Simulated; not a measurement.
# H$_{8}$OSi$_{3}$ (SMILES O[SiH]([SiH3])[SiH3]): what the fields show

```xyz
12

O    -1.4880    1.4379   -0.4236
Si   -0.0199    0.7613   -0.0464
Si   -0.2667   -0.2849    2.0309
Si    0.6954   -0.7749   -1.6730
H    -1.5557    1.9067   -1.2568
H     1.0407    1.8112    0.0604
H     1.0437   -0.8810    2.4113
H    -1.2771   -1.3733    1.9498
H    -0.6781    0.6819    3.0836
H     0.7433   -0.1350   -3.0187
H    -0.2222   -1.9440   -1.7482
H     2.0616   -1.2610   -1.3350
```

Geometry: PBE0-D4/def2-TZVP.

Level of theory: RKS PBE0-D4/def2-TZVPP.

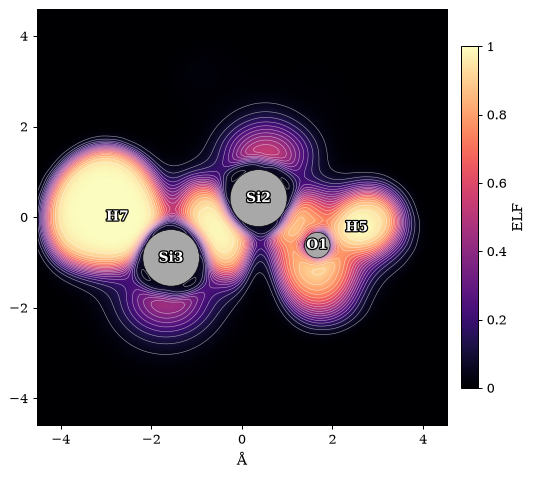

Figure 1. ELF on the plane of atoms Si2, Si3 and H7. Grey discs cover the atomic cores.

### What do the fields say about this system?

Atoms in the plane: O, Si and H.
Si–O (1.66 Å): the ELF peaks at about 0.85 between the atoms; a shared but strongly polarised pair.
Si–Si (2.34 Å): the ELF peaks at about 1 between the atoms, as expected for a shared electron pair.
O–H (0.96 Å): the ELF climbs to about 1 towards the hydrogen, as it does in any bond to H; an ordinary covalent bond to hydrogen.
Si–H (1.49 Å): the ELF climbs to about 1 towards the hydrogen.
The ELF also peaks beside O1, away from the bonds: lone-pair regions.

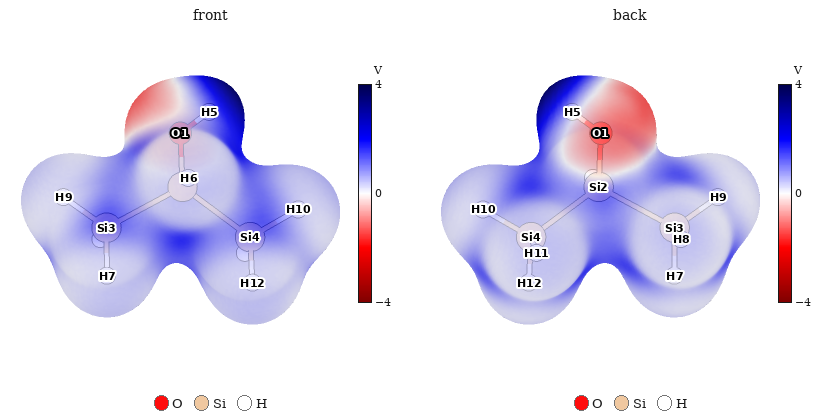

Figure 2. The molecular electrostatic potential painted on the density surface at 0.004 e/bohr³, seen from the front and from behind; red is negative and blue positive.

### Describe the electrostatic potential map.

The most negative region (about −1.3 V, or −30 kcal/mol for a unit charge) lies over O1, the most positive (about +3.5 V, or +81 kcal/mol for a unit charge) over H5. O1 is a likely acceptor of a hydrogen bond.

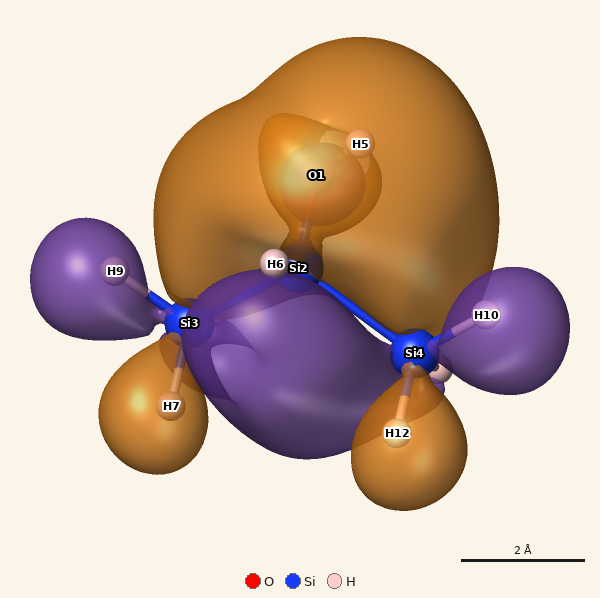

Figure 3. The LUMO at ±0.04 Å⁻³ᐟ² (orange and purple are the two phases), seen at a tilt.

### Describe this orbital and give its energy.

Its weight (Hirshfeld) is mainly on Si2 (about 35 %), Si4 (about 15 %), Si3 (about 15 %), H5 (about 10 %) and O1 (about 10 %). Its energy is −0.79 eV.

The PBE0-D4/def2-TZVPP single point behind this (12 atoms in its input) took 3.5 s (wall time) on 4 threads of Arm Neoverse V2. Command: `dft run in.yaml --threads 4 --pin off --events-out ev --progress --plain --max-ram 10444MiB`. The host was shared with other jobs. The program was a development build.
